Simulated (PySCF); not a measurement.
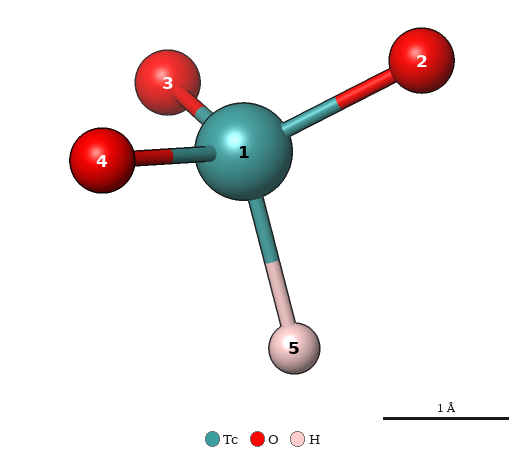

The species is neutral and a spin singlet. The geometry was computed by an optimisation with PBE0/def2-SVP with core potentials.

What is the geometry at Tc1?

Answer. Tc1 has 4 neighbours (O2 at 1.66, O3 at 1.66, O4 at 1.66, H5 at 1.65 Å); the arrangement is tetrahedral.

The search tried a few shapes and spins; others may lie lower.

Run time: the calculation behind this (5 atoms in its input) took 32 s of wall time on 4 threads (processor not recorded).
